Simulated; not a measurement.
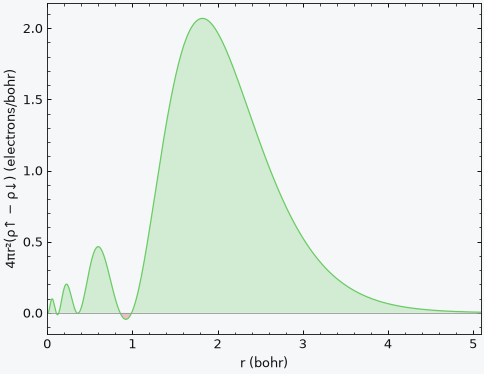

System: Xe³⁺ (Z = 54, 51 electrons), configuration [Kr] 4d10 5s2 5p3 (high spin). Computed with the in-house radial solver: non-relativistic Kohn-Sham, exchange-only B88, spin-polarised, spherical densities, point nucleus.

The plot shows the radial spin density.

What does the plot show?

The curve integrates to 3 unpaired electrons, held by 5p (+3). Its largest value, 2.07 electrons/bohr, lies near r = 1.8 bohr. Regions of the opposite sign hold 0.0043 electrons in all, from the polarisation of filled shells. At the nucleus the spin density is −1.53 bohr⁻³.

Timing: the run behind this took 0.18 s of wall time on one thread (processor not recorded).
